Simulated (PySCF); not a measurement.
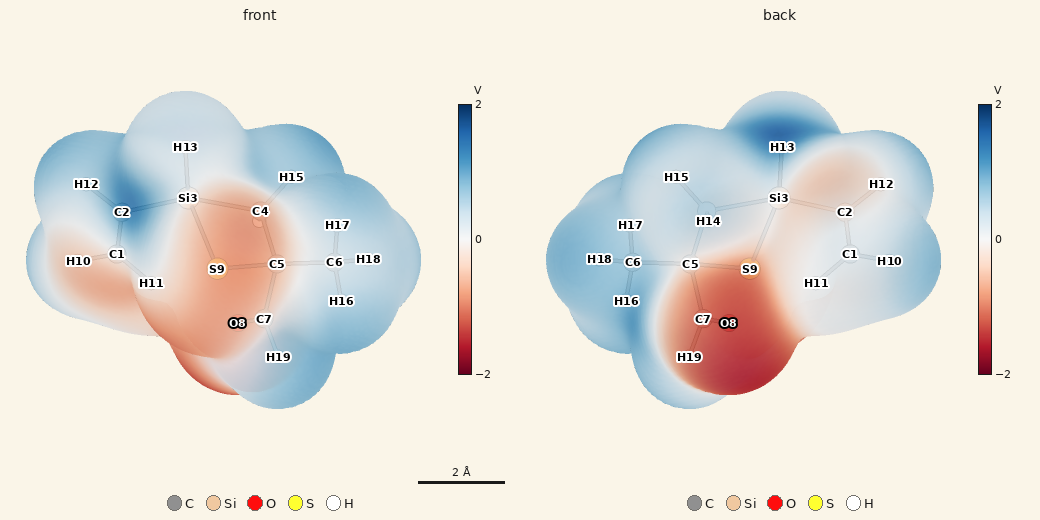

The picture shows: C6H10OSSi. The electrostatic potential painted on the density surface at 0.002 e/bohr³, seen from the front and from behind; red is negative and blue positive.

Geometry: GFN2-xTB.

Level of theory: PBE0/pcSseg-1, SCF density, gas phase, non-relativistic (PySCF 2.14.0).

The calculation's input:

```
{"job": {"kind": "nmr", "xc": "PBE0", "basis": "pcSseg-1"}, "charge": 0, "multiplicity": 1}
C      2.979313    -0.028637    -0.478787
C      2.607495     0.783060     0.502945
Si     0.841076     0.979932     1.102711
C     -0.301474    -0.542529     1.099023
C     -1.202021    -0.107561    -0.059928
C     -2.688679    -0.133330     0.212842
C     -0.808763    -0.701022    -1.373234
O      0.187799    -1.345673    -1.575883
S     -0.593178     1.627614    -0.417595
H      4.008147    -0.107197    -0.795511
H      2.271967    -0.645427    -1.009641
H      3.355831     1.384351     1.003697
H      0.691439     1.852481     2.264498
H      0.185919    -1.490067     0.870425
H     -0.876321    -0.671365     2.014109
H     -3.240900     0.243645    -0.645689
H     -2.921767     0.491881     1.072079
H     -3.008719    -1.154177     0.419600
H     -1.496968    -0.426728    -2.193466
```

Command:

```sh
OMP_NUM_THREADS=1 python probes_run.py task.json out
```

Question: Describe the electrostatic potential map.

Answer: The most negative region (about −1.5 V) lies over O8, the most positive (about +1.5 V) over Si3. O8 is a likely acceptor of a hydrogen bond.

Run time: the PBE0/pcSseg-1 NMR shielding run behind this (19 atoms in its input) took 91 s of wall time on one thread of Arm Neoverse N1, with a peak memory of 1 GiB. The host was shared with other jobs, which can slow a run.
